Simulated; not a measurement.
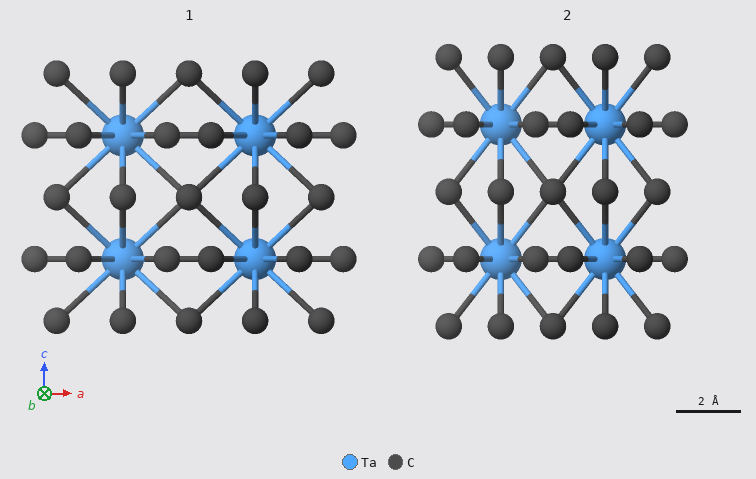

Two geometries of crystalline TaC$_{5}$ (a generated structure, set up in P6/mmm) (coarse preliminary run), drawn at one scale. One is the start of a relaxation, the other its converged end. A ball-and-stick model of the cell of the calculation, seen along the b axis.

Method: DFT PBE, scalar-relativistic, plane waves, PAW. (plane-wave cutoff 420 eV; k-point mesh 6 × 6 × 4; occupations gaussian; smearing width 0.1 eV; no spin polarisation; cell and atoms relaxed; force threshold 0.04 eV/Å; at most 70 steps)

Which geometry has the lower energy?

Answer. Structure 2 is the relaxed one. The atoms keep their places relative to the cell (all moves are under 0.005 Å). The drawn cell changes as follows: a = b 4.811 → 3.792 Å (−21.2 %), c 3.895 → 4.238 Å (+8.8 %); the volume changes by −32.4 %. Among the contacts that change: C–Ta 2.777 → 2.189 Å, C–C 2.405 → 1.896 Å, C–Ta 3.095 → 2.843 Å. The space group stays P6/mmm (No. 191). After 10 accepted moves (11 points after the start) the energy has fallen by 937 meV per atom. All forces vanish by symmetry, so only the cell relaxes. Pressure: −37.43 GPa at the start and −0.16 GPa at the end. At 1 point the geometry stayed and the basis and grid were re-selected for the new cell (energy shift of 0.5 meV per atom at most each time). Cost: 2.1 min on 1 thread of Intel(R) Xeon(R) Processor @ 2.50GHz (Skylake/Cascade Lake), on a shared host, peak memory 0.38 GiB.

Limits of the set-up: the k-point mesh is coarse for a cell with partly filled bands.
